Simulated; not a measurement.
## Electronic structure of ClFH₂O₂Ti (SMILES [OH][Ti]([OH])([F])[Cl]) in real space

Input file:

```
crystal:
  periodic: [false, false, false]
  atoms:
    - {symbol: O, position_ang: [-1.153964, 0.253702, 0.860611]}
    - {symbol: Ti, position_ang: [0.052224, 0.023465, -0.407895]}
    - {symbol: O, position_ang: [1.465354, -0.806606, 0.269290]}
    - {symbol: F, position_ang: [-0.621044, -0.931074, -1.715970]}
    - {symbol: Cl, position_ang: [0.643521, 1.996727, -1.201241]}
    - {symbol: H, position_ang: [-2.097112, 0.360741, 0.985685]}
    - {symbol: H, position_ang: [1.772223, -0.965056, 1.163819]}
basis:
  gaussian: {orbitals: def2-TZVPP}
hamiltonian: {xc: pbe0, dispersion: d4}
output: {orbitals: {seedname: orbitals}}
```

Run with:

```sh
dft run in.yaml --threads 4 --pin off --events-out ev --progress --plain --max-ram 10444MiB
```

Geometry: PBE0-D4/def2-TZVP.

Computed with RKS PBE0-D4/def2-TZVPP.

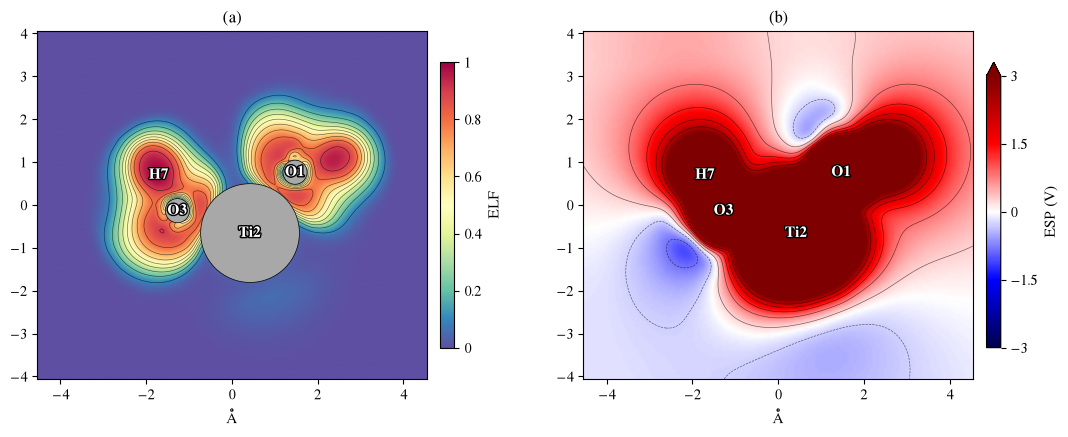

Figure 1. (a) electron localisation function; (b) molecular electrostatic potential on the plane of atoms O1, Ti2 and O3. Grey discs cover the atomic cores in the ELF map.

Question: Describe what can be read from this map.

Answer: Atoms in the plane: O, Ti and H.
Ti–O (1.77 Å): the ELF peaks at about 0.80 in the valence shell of O, 0.5 Å from its nucleus, and is about 0.25 at the midpoint.
O–H (0.96 Å): the ELF climbs to about 1 towards the hydrogen, as it does in any bond to H: a covalent bond by its length.
In this plane, outside the dense part of the molecule, the potential is most negative (−1.1 V) near O3.

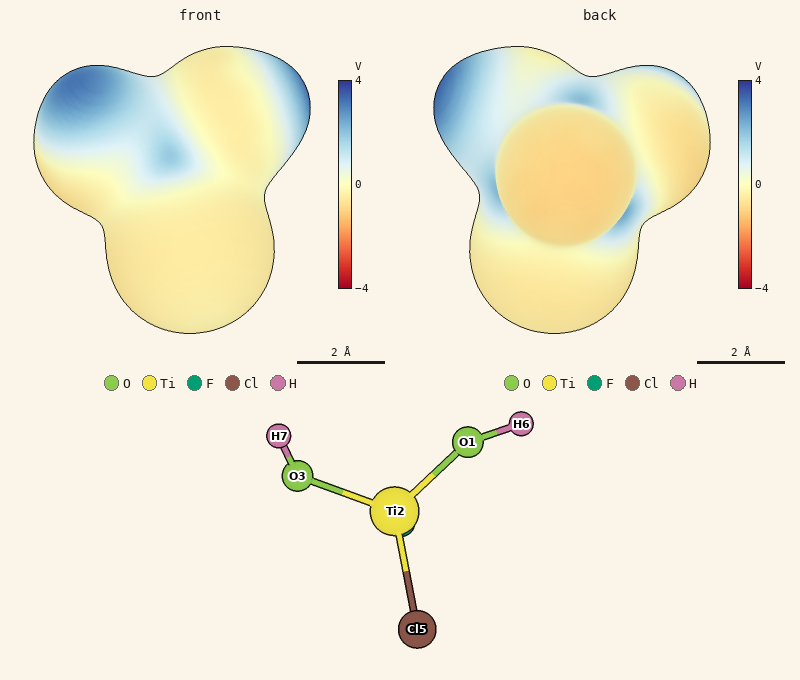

Figure 2. The molecular electrostatic potential painted on the density surface at 0.002 e/bohr³, seen from the front and from behind; the colour scale runs from red (negative) to blue (positive). The bare structure is drawn below in the same view.

Question: Which sites attract a positive test charge, and which a negative one?

Answer: A positive charge is drawn to the negative regions and a negative charge to the positive ones. The most negative region (about −1.0 V, or −23 kcal/mol for a unit charge) lies over F4, the most positive (about +3.2 V, or +74 kcal/mol for a unit charge) over H6 and H7.

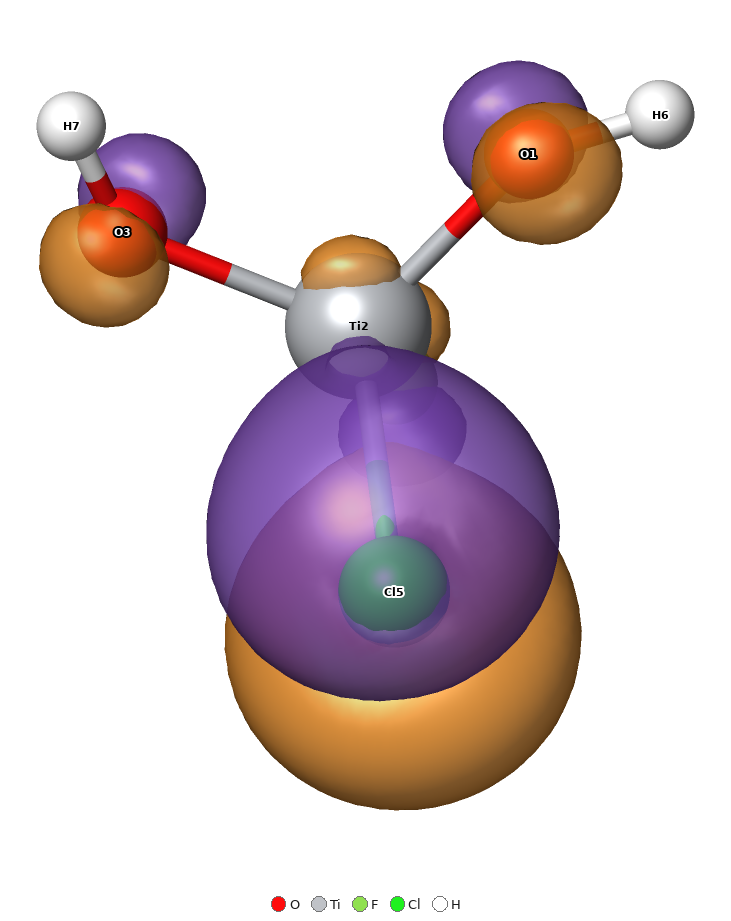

Figure 3. The HOMO−1 at ±0.1 Å⁻³ᐟ² (orange and purple are the two phases), seen across its widest extent.

Question: What is the character of this orbital?

Answer: It lies mainly on Cl5 (about 85 %) and Ti2 (about 10 %); largely a lone pair of Cl5. Its energy is −9.20 eV.

The PBE0-D4/def2-TZVPP single point behind this (7 atoms in its input) took 3.4 s on 4 threads of Arm Neoverse V1. The host was shared, and the program was a development build.
